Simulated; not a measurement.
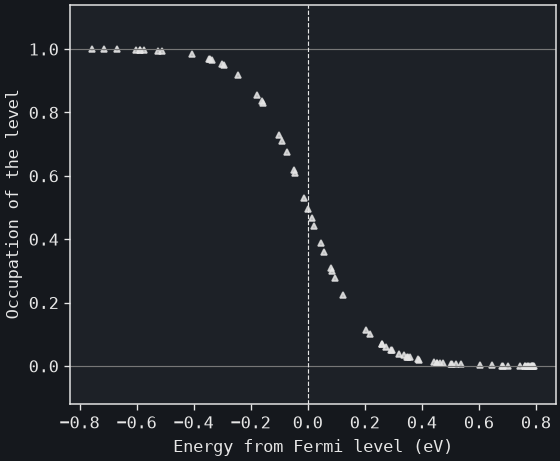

Occupations of the one-electron levels of the k mesh against their energy, from a run on Cs, space group P6_3/mmc (No. 194), 2 atoms in the cell, with the program.

> Which smearing scheme was used (Fermi-Dirac, Gaussian, Methfessel-Paxton or cold), and about what width?

Fermi-Dirac smearing with a width of 0.1 eV. The occupations stay between 0 and 1 and have long exponential tails; the slope at the Fermi level is 1/(4 × width).

Run time: the run behind this (2 atoms in its input) needed 18 s of wall time on one thread of Arm Neoverse V2. The host was shared with other jobs. The program was a development build.
